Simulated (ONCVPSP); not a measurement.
**Pseudopotential generation for F**

System: fluorine (F, Z = 9), core none, reference valence 1s2 2s2 2p5, valence charge 9.
Method: ONCV potential, PBE, scalar-relativistic, made with ONCVPSP 4.0.1.

**Key numbers**

- outcome: generated, with a spurious state above the valence levels
- cutoffs needed: 719 Ha and 932 Ha (the cutoffs at which the residual kinetic energy of the hardest occupied pseudo-wave falls to 1 and 0.1 mHa per electron)
- ghost test: no bound ghost flagged; GHOST(+) flagged for p at 87.6 eV
- largest excitation error: +7701 meV (all-electron minus pseudo) for 1s2 2s2 2p1, out of 4 test configurations
- clearest signs, in the scattering phases, of states that the all-electron atom lacks: p near 3.2 Ha
- range over which the phases arctan(r R′/R) at the test radius agree within 0.05 rad (a looser test near the poles than one of phase shifts): s: over the whole range computed; p: up to about 0.6 Ha; d: not judged, local potential alone; f: not judged, local potential alone
- hardware: 1 CPU thread, shared host
- wall time: 2.1 s

**Remarks**

The scattering phases show a p state near 3.2 Ha, 3.6 Ha above the channel's reference energy, that the all-electron atom lacks; it spoils states at that energy. An excitation error of 7701 meV in its own tests makes this a poorly transferable potential.

**Input file**
```
# ATOM AND REFERENCE CONFIGURATION
# atsym  z   nc   nv     iexc    psfile
  F 9.00    0    3        4      upf
#
#   n    l    f
    1    0    2.00
    2    0    2.00
    2    1    5.00
#
# PSEUDOPOTENTIAL AND OPTIMIZATION
# lmax
    1
#
#   l,   rc,      ep,       ncon, nbas, qcut
    0    0.40    0.00    4    7   22.90
    1    1.70    0.00    4    8    6.50
#
# LOCAL POTENTIAL
# lloc, lpopt,  rc(5),   dvloc0
    4    2    0.30    0.00
#
# VANDERBILT-KLEINMAN-BYLANDER PROJECTORs
# l, nproj, debl
    0    2    2.30
    1    1    1.80
#
# MODEL CORE CHARGE
# icmod, fcfact, rcfact
    0    0.00    0.00
#
# LOG DERIVATIVE ANALYSIS
# epsh1, epsh2, depsh
  -12.00    5.00    0.04
#
# OUTPUT GRID
# rlmax, drl
    6.00    0.01
#
# TEST CONFIGURATIONS
# ncnf
    4
# nvcnf
#   n    l    f
    3
    1    0    2.00
    2    0    2.00
    2    1    4.00
#
    3
    1    0    2.00
    2    0    2.00
    2    1    3.00
#
    3
    1    0    2.00
    2    0    2.00
    2    1    2.00
#
    3
    1    0    2.00
    2    0    2.00
    2    1    1.00
#
```

Run as:
```bash
oncvpsp.x < F.dat > F.out
```

**Log (extracts)**
```
ONCVPSP  (Optimized Norm-Conservinng Vanderbilt PSeudopotential)
scalar-relativistic version 4.0.1

#   n    l    f        energy (Ha)
    1    0    2.00    -2.4378532E+01
    2    0    2.00    -1.0987895E+00
    2    1    5.00    -4.0834358E-01

Reference configufation results
  iterations    20
  all-electron total energy (Ha)   -9.97443626D+01

Begin loop to  construct optimized pseudo wave functions
and semi-local pseudopoentials for all angular momenta

Calculating optimized projector #   1

 for l=   0

    Fraction of norm inside rc  0.963349
    Optimizing pswf for qcut=  22.95 a_B^-1,  ecut= 263.34 Ha
    Residual kinetic energy error=  1.11D-02 Ha

    Energy error per electron        Cutoff
         Ha          eV             Ha
         0.01000     0.27211      267.90
         0.00100     0.02721      719.06
         0.00010     0.00272      878.76

Calculating optimized projector #   2

 for l=   0

    Fraction of norm inside rc  0.044176
    Optimizing pswf for qcut=  22.95 a_B^-1,  ecut= 263.34 Ha
    Residual kinetic energy error=  4.27D-03 Ha

    Energy error per electron        Cutoff
         Ha          eV             Ha
         0.01000     0.27211      237.57
         0.00100     0.02721      434.89
         0.00010     0.00272      931.94
         0.00001     0.00027     1096.57

Calculating optimized projector #   1

 for l=   1

    Fraction of norm inside rc  0.848461
    Optimizing pswf for qcut=   6.50 a_B^-1,  ecut=  21.12 Ha
    Residual kinetic energy error=  4.22D-04 Ha

    Energy error per electron        Cutoff
         Ha          eV             Ha
         0.01000     0.27211       16.02
         0.00100     0.02721       19.69
         0.00010     0.00272       48.66
         0.00001     0.00027       74.34

Construct Vanderbilt / Kleinmman-Bylander projectors

B matrix Hermiticity error, ll=   0
   1   2    6.0778E-03

  Orthonormal projector coefficients -5.5740E+01 -1.9992E+01

Pseudoatom total energy  -95.868239

Diagnostic tests using Vanderbilt-Kleinman-Bylander pseudopotentials
  1 or more projectors used as specified by nproj input data

   l    rcore       rmatch      e in        delta e   norm test  slope test

   0   0.4015457   0.4137375 -24.3785320   0.0000566   1.0006928   1.0005642
   0   0.4015457   0.4137375  -1.0987895   0.0001369   1.0001516   1.0001315

   1   1.7078368   1.7596904  -0.4083436  -0.0000016   0.9999975   1.0000022

 Testing for bound ghosts
   n   l    E NL Schr. Eq   E Basis Diag.   E Cutoff

   1   0      -24.378475      -24.378345   1174.94
   2   0       -1.098653        0.654712   1174.94

   2   1       -0.408345       -0.407621     76.30

 Testing for highly-localized positive-energy ghosts
       l    <radius>/rc     E Basis Diag.   E Cutoff

       1        0.822473        3.219198     76.30  WARNING - GHOST(+)

Test configuration 0

   n   l     f        eae           eps        diff
   1   0  2.0000  -24.37853201  -24.37847544    5.66D-05
   2   0  2.0000   -1.09878951   -1.09865258    1.37D-04
   2   1  5.0000   -0.40834358   -0.40834520   -1.62D-06

    Total energies and differences
      AE_ref= -9.97443626D+01  AE_tst= -9.97443626D+01  dif=  0.00D+00
      PS_ref= -9.58682386D+01  PS_tst= -9.58682386D+01  dif= -1.71D-13
      PSP excitation error=  1.71D-13

Test configuration 1

   n   l     f        eae           eps        diff
   1   0  2.0000  -25.14104769  -25.10483178    3.62D-02
   2   0  2.0000   -1.74146106   -1.74230191   -8.41D-04
   2   1  4.0000   -1.04032161   -1.03030559    1.00D-02

    Total energies and differences
      AE_ref= -9.97443626D+01  AE_tst= -9.90317940D+01  dif=  7.13D-01
      PS_ref= -9.58682386D+01  PS_tst= -9.51590747D+01  dif=  7.09D-01
      PSP excitation error=  3.40D-03

Test configuration 2

   n   l     f        eae           eps        diff
   1   0  2.0000  -26.10145694  -25.97595807    1.25D-01
   2   0  2.0000   -2.49865894   -2.48637928    1.23D-02
   2   1  3.0000   -1.80083139   -1.75462402    4.62D-02

    Total energies and differences
      AE_ref= -9.97443626D+01  AE_tst= -9.76211871D+01  dif=  2.12D+00
      PS_ref= -9.58682386D+01  PS_tst= -9.37737556D+01  dif=  2.09D+00
      PSP excitation error=  2.87D-02

Test configuration 3

   n   l     f        eae           eps        diff
   1   0  2.0000  -27.24451375  -26.96377608    2.81D-01
   2   0  2.0000   -3.35182559   -3.30376129    4.81D-02
   2   1  2.0000   -2.67390524   -2.55366315    1.20D-01

    Total energies and differences
      AE_ref= -9.97443626D+01  AE_tst= -9.53928083D+01  dif=  4.35D+00
      PS_ref= -9.58682386D+01  PS_tst= -9.16250439D+01  dif=  4.24D+00
      PSP excitation error=  1.08D-01

Test configuration 4

   n   l     f        eae           eps        diff
   1   0  2.0000  -28.56075320  -28.06003007    5.01D-01
   2   0  2.0000   -4.28883443   -4.17875873    1.10D-01
   2   1  1.0000   -3.64869436   -3.41183794    2.37D-01

    Total energies and differences
      AE_ref= -9.97443626D+01  AE_tst= -9.22396581D+01  dif=  7.50D+00
      PS_ref= -9.58682386D+01  PS_tst= -8.86468135D+01  dif=  7.22D+00
      PSP excitation error=  2.83D-01
```

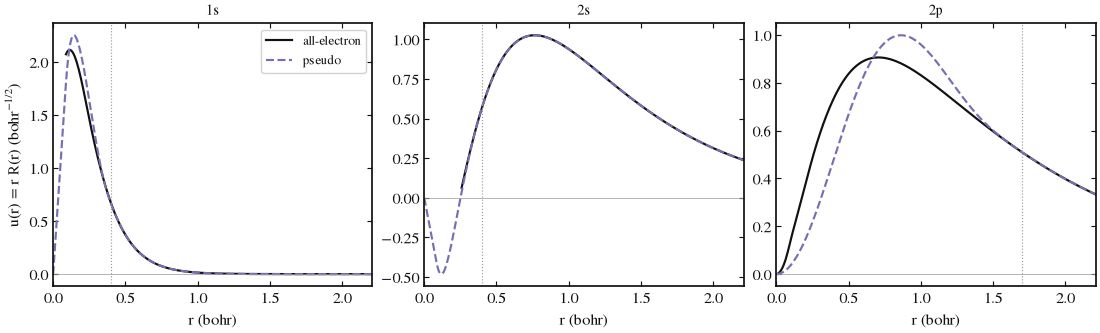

All-electron valence functions (solid) with their pseudo partners (dashed). Dotted lines mark the matching radii. The innermost oscillations of some all-electron curves aren't drawn. Pseudo-waves: 1s has no node; 2s has a node at about 0.3 bohr; 2p has no node. A node in 2s is expected, since a lower shell of the same l is also in the valence and the two must stay orthogonal.

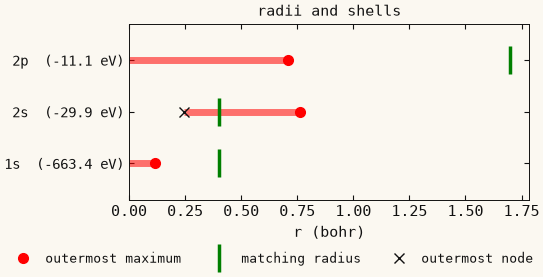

Outer shells of the all-electron reference atom: each bar runs from the outermost node (or the nucleus) to the outermost maximum of u(r); the tick is the radius chosen for the pseudo-wave. Shells without a tick have no pseudo-wave of their own. Levels, nodes and maxima are from ld1.x, scalar-relativistic.

- Radii against the shells: 1s: 0.40 bohr, outside the maximum; 2s: 0.40 bohr, between node and maximum; 2p: 1.70 bohr, outside the maximum.

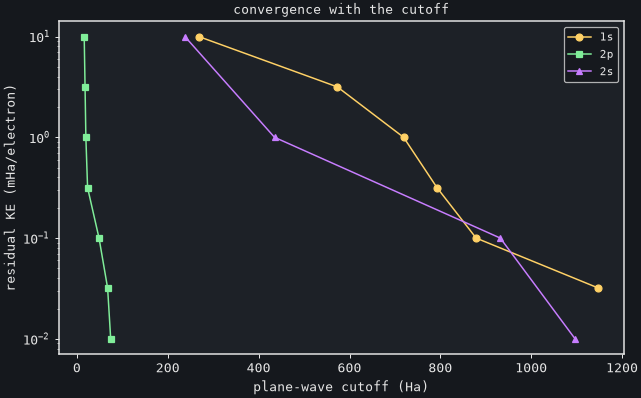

Residual kinetic energy of the pseudo-waves (the first of each channel, and further valence shells) beyond the plane-wave cutoff, as the generator prints it.

- Hardest wave at 1 mHa per electron: 1s, with rc = 0.40 bohr and qcut = 22.9 1/bohr. The optimisation minimises, but can't always remove, the kinetic energy above qcut²/2 = 262.2 Ha, and a larger rc would as a rule soften the wave at some cost in transferability.
- Cutoffs for 1 mHa per electron: 1s: 719 Ha; 2s: 435 Ha; 2p: 20 Ha.
- Cutoffs for the occupied states: 719 Ha for 1 mHa and 932 Ha for 0.1 mHa per electron. The first is set by 1s.
